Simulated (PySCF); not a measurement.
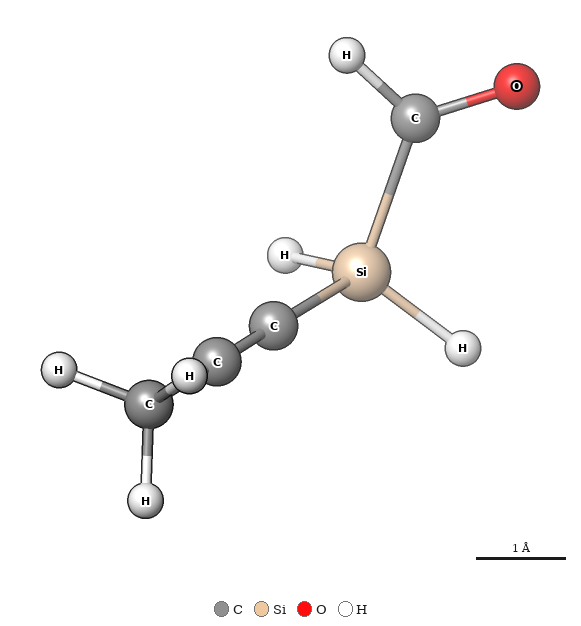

Fig. 1: The structure (ball-and-stick view, seen at a tilt).

# NMR shielding calculation of C4H6OSi

System: C4H6OSi, SMILES CC#C[SiH2]C=O.
Method: GIAO PBE0/6-311G** NMR shielding, non-relativistic, gas phase (PySCF 2.14.0).

The run did not end well. The geometry comes from this level: GFN2-xTB.

Input:
```
{"job": {"kind": "nmr", "xc": "PBE0", "basis": "6-311G**", "pop": false, "scf": {"max_cycle": 1}}, "charge": 0, "multiplicity": 1}
C      2.761473     0.177774     0.055833
C      1.355044    -0.148921     0.068037
C      0.179589    -0.420474     0.080857
Si    -1.613672    -0.837409     0.077548
C     -2.510849     0.837615     0.364139
O     -3.399562     1.261798    -0.329596
H      3.315466    -0.584557    -0.491512
H      3.141028     0.226943     1.076259
H      2.915444     1.142492    -0.427375
H     -1.932339    -1.692132     1.226954
H     -2.034847    -1.406753    -1.199711
H     -2.175576     1.442938     1.237259
```

The first line tells a small driver script what to run in PySCF; the rest is the geometry in Å.

Machine: 1 CPU thread, shared host.

Command:
```bash
OMP_NUM_THREADS=1 python <driver script> task.json out
```

The program's output:
```
final grid: 100200 points
cycle   1  E = -520.2052015855  dE =  6.789e-01  |g| = 7.996e-01  |ddm| = 2.901e+00
SCF not converged, last energy = -520.2052015855
```

What the run reported:

```tsv
quantity	value
outcome	not converged
total energy	−520.205202 hartree
HOMO	−7.80 eV
LUMO	−3.54 eV
dipole moment	6.50 D
wall time	1.7 s
peak memory	0.62 GiB
```

Some settings of this run were drawn to be unusual or wrong. The run did not converge. At least one of its steps failed, so the values that rest on that step are not results.

Hardware: one thread of Arm Neoverse V1. The machine was shared with other jobs.
